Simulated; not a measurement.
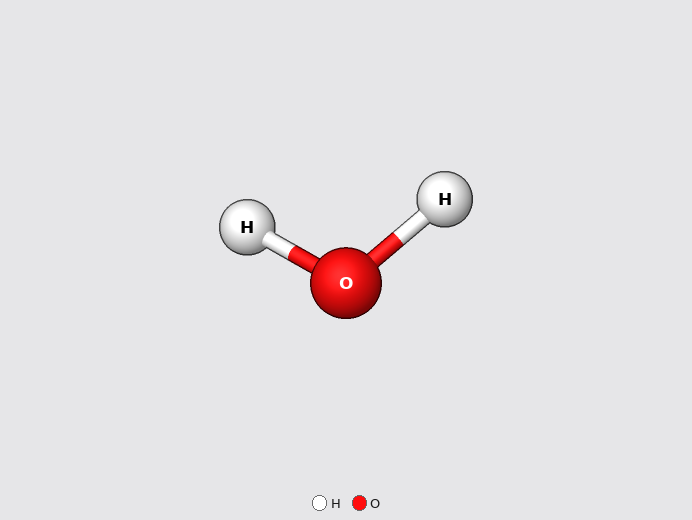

Rendered structure (ball-and-stick style). Every bond is drawn as one stick, whatever its order.

Computed geometry: PBE0-D4/def2-TZVP optimisation.

Identify the structure.

The molecule is H₂O. This geometry has C2v symmetry. Coordination: 1 O bent.

More results for the same structure follow; atom numbers are the same in all pictures, views and colours differ.

## Shape

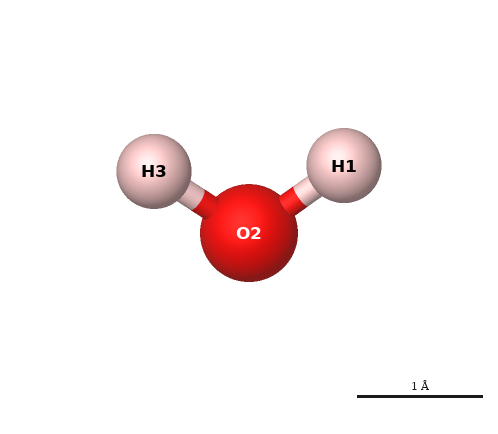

Atoms carry their numbers in the input.

What are the angles H1–O2–H3?

| angle | degrees |
| --- | --- |
| H1–O2–H3 | 105.1 |

## Electronic properties

Properties computed with RKS PBE0-D4/def2-TZVPP.

Question: What is the HOMO energy (Kohn–Sham orbital)?

Answer: −8.90 eV.

Question: Give the LUMO energy (Kohn–Sham orbital) at this level.

Answer: 0.85 eV.

## Dipole moment

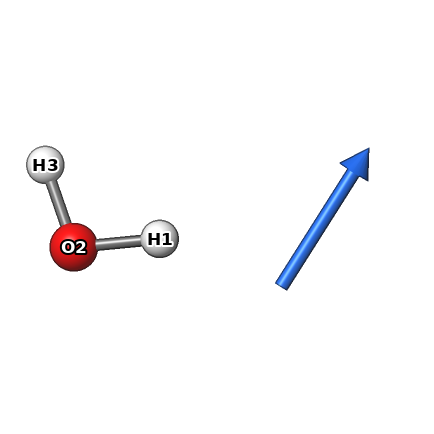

The arrow beside the molecule shows the direction of the dipole moment, from the negative to the positive end (its length means nothing). Level of theory: RKS PBE0-D4/def2-TZVP.

Question: Estimate the dipole moment.

Answer: 2.07 D; it points from the side of O2 to the side of H1, H3 (the outermost atoms at the two ends).

## Vibrations

Harmonic vibrations computed with RKS PBE0-D4/def2-TZVP at a stationary point of the same level.

Question: List the wavenumbers.

Answer: 3 modes: 1623, 3852, 3959 cm⁻¹.

## Charges

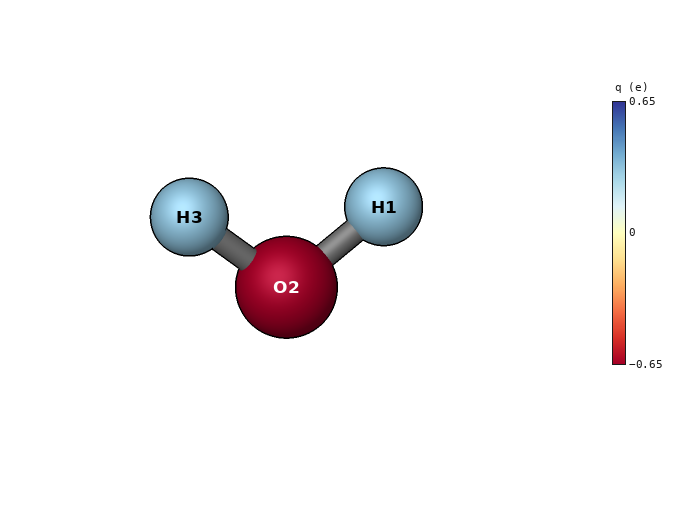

Atoms are coloured by their Mulliken charges. Method: RKS PBE0-D4/def2-TZVP.

List the Mulliken charges.

```csv
atom,value (e)
H1,0.32
O2,−0.65
H3,0.32
```

Mulliken values depend strongly on the basis set and can even reverse the polarity of a bond.

Wall-clock times with 3 atoms in the input: PBE0-D4/def2-TZVPP, 0.15 s; PBE0-D4/def2-TZVP relaxation, 0.5 s; PBE0-D4/def2-TZVP vibrational analysis, 0.95 s. They ran on 4 threads of AMD EPYC 7R13. Launch command: `dft run in.yaml --threads 4 --pin off --events-out ev --progress --plain --max-ram 66560MiB --backend cpu`. The times give a sense of scale, and aren't a controlled comparison. The hosts were shared with other jobs. The program was a development build.
